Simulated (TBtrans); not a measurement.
# Conductance against thickness: layers of HfN(001) between Mo(100) leads

Runs of layers of HfN(001) between Mo(100) leads, by PBE in SIESTA and TBtrans, DZP basis; each point is a run of its own. Spin–orbit coupling is left out. Both spins are treated alike.

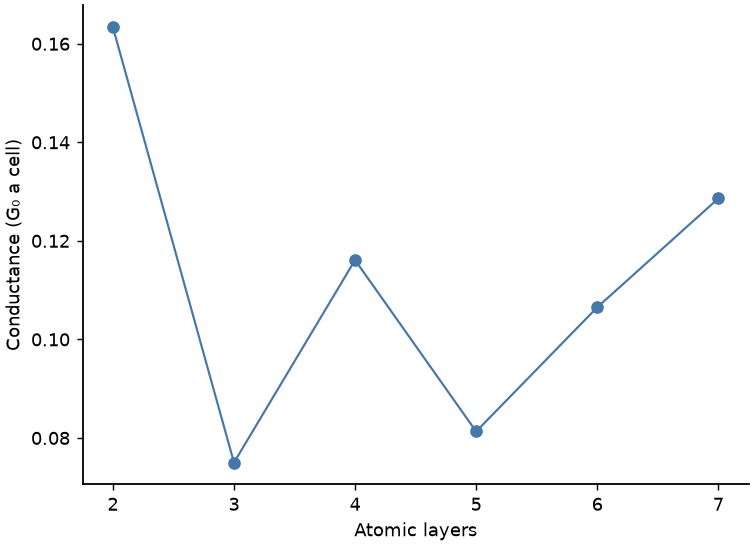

With two layers the conductance is 0.163 G₀ a cell, with seven it is 0.129. It rises and falls from point to point rather than steadily; interference in the film and the limited mesh of k-points can both do that.

| Atomic layers | Conductance (G₀ a cell) |
| --- | --- |
| 2 | 0.163 |
| 3 | 0.0750 |
| 4 | 0.116 |
| 5 | 0.0813 |
| 6 | 0.107 |
| 7 | 0.129 |

Unless a measurement is named, the values are calculated.

Wall times in the study that this comes from, which may hold more runs than are used here (TBtrans, transmission, PBE, k-mesh 8×8×2, basis DZP, transverse mesh 16×16), all on 4 MPI ranks of Arm Neoverse V1, shared host:

| formula | atoms | wall time |
| --- | --- | --- |
| HfMo6N | 16 | 1.7 min |
| Hf3Mo13N3 | 19 | 1.8 min |
| HfMo3N | 20 | 1.8 min |
| Hf5Mo13N5 | 23 | 1.9 min |
| HfMo2N | 24 | 1.9 min |
| Hf7Mo13N7 | 27 | 2.1 min |

Each time is that of one step. Some steps read the files of earlier runs, which need not all be listed here.
